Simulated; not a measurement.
# One crystal, many levels of theory: WSSe/WSSe/WSSe (multilayer of trigonal-prismatic sheets), part 2 of 2

Wanted: a ladder of band gaps for WSSe/WSSe/WSSe (multilayer of trigonal-prismatic sheets), from density functionals to G0W0.

Density functionals, hybrids and G0W0, plane waves, PAW. Known limits of the many-body steps: finite bands, screening cutoff and k mesh; no spin-orbit coupling in G0W0; screening cutoff under 40 eV in some runs.

So far. Step 3 (LDA+SOC on the 9×9×1 mesh): Over mesh and listed points the gap is 0.266 eV, from k = (0.333, 0.333, 0.000) to k = (0.167, 0.167, 0.000). The least direct gap found is 0.417 eV, at k = (0.333, 0.333, 0.000). LDA+SOC against LDA: 0.266 − 0.427 = −0.161 eV. Mesh, set of files and cutoff are the same, but the valence top lies at another k point, so this need not be the shift of one pair of states.

In doubt: masses and optical values from hybrid runs of this build are listed as unsure (step 6), which bears on the screening that GW takes from such a start.

## Step 5: G0W0@LDA, 9×9×1 mesh, 638 empty bands, screening to 70 eV, PAW set soft_1 files

G0W0 replaces the xc potential by a self-energy built once from the orbitals of the start. Levels are corrected in the window of bands that the input names, at points of the mesh.

This step: G0W0 on LDA, plane waves, PAW; PAW set soft_1.

Contents of input.yaml:

```yaml
crystal:
  lattice:
    - [3.1867613034, 0.0, 0.0]
    - [-1.5933806517, 2.7598162445, 0.0]
    - [0.0, 0.0, 54.6]
  atoms:
    - { symbol: W, position: [0.3333333333, 0.6666666667, 0.3873155061] }
    - { symbol: S, position: [0.6666666667, 0.3333333333, 0.415326609] }
    - { symbol: Se, position: [0.6666666667, 0.3333333333, 0.3562229381] }
    - { symbol: W, position: [0.6666666667, 0.3333333333, 0.5015781352] }
    - { symbol: S, position: [0.3333333333, 0.6666666667, 0.5295834703] }
    - { symbol: Se, position: [0.3333333333, 0.6666666667, 0.4704310147] }
    - { symbol: W, position: [0.3333333333, 0.6666666667, 0.6158240096] }
    - { symbol: S, position: [0.6666666667, 0.3333333333, 0.6437770619] }
    - { symbol: Se, position: [0.6666666667, 0.3333333333, 0.5846717375] }
  periodic: [true, true, false]
kpoints:
  mp_grid: { grid: [9, 9, 1] }
hamiltonian:
  xc: lda
  pseudopotentials: { kind: paw, paw: { folder: soft_1 }, xc_functional: pbe }
scf:
  occupations: { method: fixed }
  convergence: { dr2_threshold: 1.0e-10 }
gw:
  n_empty_bands: 638
  ecut_chi: 70.0
  qp_bands: [v3, c3]
  qp_kpoints: band_edges
  screening: { model: contour_deformation }
```

Command:

```
$ dft run input.yaml --threads 3 --pin off --max-ram 92160MiB --backend cuda --events-out ev --progress --plain --runs-dir out --devices 1 --max-vram 13GiB
```

Numbers of over 12 decimals in the logs are rounded to 6 here.

The program printed:

```text
GPUs: using 1 of 1 available (devices: 1).
[...]
GPU FFT provider: cuFFT
GPU libraries: cuBLAS 13.8.2, cuFFT 12.4.0, cuSOLVER 12.3.4
Crystal: 9 atoms, lattice volume = 480.200 Å³
Basis set: ecut = 420 eV, 9471 PW (Γ)
Bands: 65, of which v1, the nominal top of the filled ones, is band 54 counted from 1 (53 counted from 0)
Symmetry: 6 space group operations
[...]
k-points: 12 of 81 (time reversal used)
[...]
11    53     -5.7118   -18.5161     0.5153   -18.2245  0.7566    -5.4888    -5.4881  root *
    11    54     -5.0871   -18.5540     0.4965   -18.2685  0.7524    -4.8766    -4.8760  root *
    11    55     -4.4039   -15.7706    -3.6378   -20.2298  0.7508    -3.5699    -3.5827  root *
    11    56     -3.7996   -15.7726    -3.6519   -20.2337  0.7545    -2.9785    -2.9905  root *
    11    57     -3.3978   -12.0719    -4.0637   -16.8746  0.7611    -2.6468    -2.6589  root *
[key lines of the parts left out:]
SCF converged after 23 iterations
Free energy (F): -49157.157871 eV
Fermi energy:    -4.942247 eV
```

The job ended after 2.9 min (1 × NVIDIA H100 80GB HBM3 (shared by 6 runs) with 3 threads of AMD EPYC 7R13 (Zen 3), shared host; peak memory 3.7 GiB; 4.9 min of CPU time).

This step gave:

* bands summed: 692
* plane waves in the screening matrix: 627
* G0W0 gap over the corrected points: 1.036 eV
* k of the valence top: 0, 0, 0
* k of the conduction bottom: 0.1111, 0.2222, 0
* starting gap on the mesh: 0.5160 eV
* Z at the valence top: 0.7518
* Z at the conduction bottom: 0.7596
* least direct G0W0 gap over the corrected points: 1.293 eV

Over 11 of 12 irreducible mesh points the G0W0 gap is 1.036 eV, from k = Γ to k = (0.111, 0.222, 0.000). The LDA gap of this run on the mesh is 0.516 eV. The two states that bound the G0W0 gap lie that far apart at the start, so the correction of the gap is 1.036 − 0.516 = +0.520 eV. The program's warnings for this run: eigensolver not converged; metallic iterate.

## Step 6: G0W0@HSE06, 9×9×1 mesh, 296 empty bands, screening to 42 eV, PAW set soft_1 files

This step: G0W0 on HSE06, plane waves, PAW; PAW set soft_1.

Changes to input.yaml since step 5:

```diff
@@ -19,10 +19,9 @@
 hamiltonian:
-  xc: lda
-  pseudopotentials: { kind: paw, paw: { folder: soft_1 }, xc_functional: pbe }
+  xc: hse06
+  pseudopotentials: { kind: paw, paw: { folder: soft_1 } }
 scf:
   occupations: { method: fixed }
-  convergence: { dr2_threshold: 1.0e-10 }
 gw:
-  n_empty_bands: 638
-  ecut_chi: 70.0
+  n_empty_bands: 296
+  ecut_chi: 42
   qp_bands: [v3, c3]
```

The program printed:

```text
GPUs: using 1 of 1 available (devices: 1).
[...]
GPU FFT provider: cuFFT
GPU libraries: cuBLAS 13.8.2, cuFFT 12.4.0, cuSOLVER 12.3.4
Crystal: 9 atoms, lattice volume = 480.200 Å³
Basis set: ecut = 420 eV, 9471 PW (Γ)
Bands: 65, of which v1, the nominal top of the filled ones, is band 54 counted from 1 (53 counted from 0)
Symmetry: 6 space group operations
[...]
k-points: 12 of 81 (time reversal used)
[...]
1    52     -6.3781   -18.9701     1.6568   -17.7625  0.7864    -5.9313    -5.9289  root
     1    53     -5.8423   -18.8356     1.4283   -17.8527  0.7838    -5.3990    -5.3969  root
[...]
11    54     -5.1155   -18.4363     0.8056   -18.0392  0.7843    -4.7085    -4.7070  root
    11    55     -4.1002   -15.6130    -3.1014   -19.4505  0.7831    -3.3568    -3.3640  root
    11    56     -3.4054   -15.6154    -3.1155   -19.4551  0.7861    -2.6747    -2.6812  root
    11    57     -2.8453   -11.8007    -3.6413   -15.9491  0.7905    -2.3341    -2.3382  root
[key lines of the parts left out:]
Free energy (F): -50286.023643 eV
Fermi energy:    -5.012845 eV
```

The job ended after 5.7 min (1 × NVIDIA H100 80GB HBM3 (shared by 6 runs) with 3 threads; peak memory 7.1 GiB; 9.7 min of CPU time).

This step gave:

* bands summed: 350
* plane waves in the screening matrix: 315
* G0W0 gap over the corrected points: 1.123 eV
* k of the valence top: 0, 0, 0
* k of the conduction bottom: 0.1111, 0.2222, 0
* starting gap on the mesh: 0.9127 eV
* Z at the valence top: 0.7844
* Z at the conduction bottom: 0.7900
* least direct G0W0 gap over the corrected points: 1.343 eV

Over 10 of 12 irreducible mesh points the G0W0 gap is 1.123 eV, from k = Γ to k = (0.111, 0.222, 0.000). The HSE06 gap of this run on the mesh is 0.913 eV. Other states bound it: the two that bound the G0W0 gap lie 0.970 eV apart in HSE06, so state for state the correction is 1.123 − 0.970 = +0.153 eV, while gap against gap it is 1.123 − 0.913 = +0.210 eV. G0W0@HSE06 against G0W0@LDA with 692 bands: 1.123 − 1.036 = +0.087 eV. The runs also differ in empty bands (638 and 296) and screening cutoff (eV) (70.0 and 42), so how much of this comes from the start alone is not known. The program's warnings for this run: metallic iterate.

## Step 7: Gap and time by level

Each gap is the least one over the points named; times are wall times on shared hosts, not benchmarks. A G0W0 time includes the run's own self-consistent start. Runs with listed points see these and the mesh alone, so an edge that moves elsewhere is missed. Rows marked * are further runs, not shown as steps, whose inputs differ from the G0W0 step on the same start in the columns given; solver thresholds can differ too.

| level | mesh | files, cutoff | bands summed, screening | points | gap (eV) | valence top | conduction bottom | least direct gap (eV) | time |
| --- | --- | --- | --- | --- | --- | --- | --- | --- | --- |
| LDA | 9×9×1 | soft_1 PAW, 420 eV | - | mesh and path | 0.427 | Γ | (0.167, 0.167, 0.000) | 0.683 | 11 s |
| LDA+SOC | 9×9×1 | soft_1 PAW, 420 eV | - | mesh and listed points | 0.266 | (0.333, 0.333, 0.000) | (0.167, 0.167, 0.000) | 0.417 | 18 s |
| HSE06 | 9×9×1 | soft_1 PAW, 420 eV | - | mesh and listed points | 0.874 | Γ | (0.167, 0.167, 0.000) | 1.016 | 1.7 min |
| G0W0@LDA* | 9×9×1 | soft_1 PAW, 420 eV | 309, 38 eV | 11 of 12 irreducible mesh points | 0.987 | Γ | (0.111, 0.222, 0.000) | 1.311 | 79 s |
| G0W0@LDA | 9×9×1 | soft_1 PAW, 420 eV | 692, 70 eV | 11 of 12 irreducible mesh points | 1.036 | Γ | (0.111, 0.222, 0.000) | 1.293 | 2.9 min |
| G0W0@HSE06 | 9×9×1 | soft_1 PAW, 420 eV | 350, 42 eV | 10 of 12 irreducible mesh points | 1.123 | Γ | (0.111, 0.222, 0.000) | 1.343 | 5.7 min |

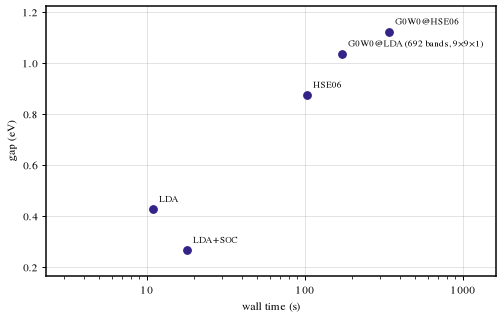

Gap against wall time for the runs shown as steps.

## Step 8: Results

```yaml
lda_over_mesh_and_path: 0.427 eV
lda_soc_over_mesh_and_listed_points: 0.266 eV
hse06_over_mesh_and_listed_points: 0.874 eV
g0w0_lda_692_bands_9x9x1_over_11_of_12_irreducible_mesh_points: 1.036 eV
g0w0_hse06_over_10_of_12_irreducible_mesh_points: 1.123 eV
known_limits: finite bands, screening cutoff and k mesh; no spin-orbit coupling in G0W0; screening cutoff under 40 eV in some runs
```

What this shows: The rows run from 0.266 eV (LDA+SOC) to 1.123 eV (G0W0@HSE06). They differ in bands and screening cutoff of G0W0 and the points over which the gap was sought as well as in level, so only pairs that share these are like for like. HSE06 against LDA: 0.874 − 0.427 = +0.447 eV, with the same mesh, files and cutoff, and both edges at the same k points. G0W0@LDA (692 bands, 9×9×1) moves the gap of its own start on the mesh by 1.036 − 0.516 = +0.520 eV, between the same two levels. Over mesh and path, LDA puts the conduction bottom at k = (0.167, 0.167, 0.000), where no G0W0 correction was computed. The G0W0 gap over the whole zone is therefore not known from this run; at its settings it can only be equal to or under the 1.036 eV found, and no correction is carried over from another point. For the start itself the gap is 0.427 eV over mesh and path and 0.516 eV on the mesh of the G0W0 run. G0W0@HSE06 moves the gap of its own start on the mesh by 1.123 − 0.913 = +0.210 eV, with other states at the edges (they lie 0.970 eV apart at the start). Over mesh and listed points, HSE06 puts the conduction bottom at k = (0.167, 0.167, 0.000), where no G0W0 correction was computed. The G0W0 gap over the whole zone is therefore not known from this run; at its settings it can only be equal to or under the 1.123 eV found, and no correction is carried over from another point. For the start itself the gap is 0.874 eV over mesh and listed points and 0.913 eV on the mesh of the G0W0 run. What spin-orbit coupling does to the G0W0 levels was not computed, so no sum with the G0W0 gap is formed. For G0W0@LDA: from 309 bands and 38 eV to 692 bands and 70 eV the gap moves by 1.036 − 0.987 = +0.049 eV; bands and screening cutoff rise together, so their parts are not told apart. Two runs can't test a law of convergence, so the limit is not known. The other G0W0 rows are shown at one basis each (350 bands), so their distance from the limit is not known here. For G0W0@LDA (692 bands, 9×9×1): the program's warnings for this run: eigensolver not converged; metallic iterate. For G0W0@HSE06: the program's warnings for this run: metallic iterate. For the further run with 309 bands on the 9×9×1 mesh, the program warns: metallic iterate. The G0W0 runs are scalar-relativistic. No pair of G0W0 runs that differ in the mesh alone is shown (9×9×1 is a supercell whose nearest images lie 29 Å apart), so the error from the mesh is not known here. G0W0 is shown with one set of atomic data (soft_1 PAW), so the error from the files is not known here. A screening cutoff under 40 eV is crude: G0W0@LDA with 309 bands at 38 eV.

[Paths, hosts, dates, memory and timing lines, banners, echoed tables and standing remarks are left out of the program output.]

[Logs are printed without paths, hosts, clocks, repeated set-up lines and the standing remarks that a program may print on its own settings, such as how far it seeks lower states.]

[Runs of the session that timed out or met a known fault of the program may be left out.]

[Cells called generated may have been cut or substituted from an entry of the Crystallography Open Database or the Materials Project.]

[Hosts, paths, dates, database ids (printed as entryN), source tags and the programs' standing remarks are cut or masked in the printed files.]
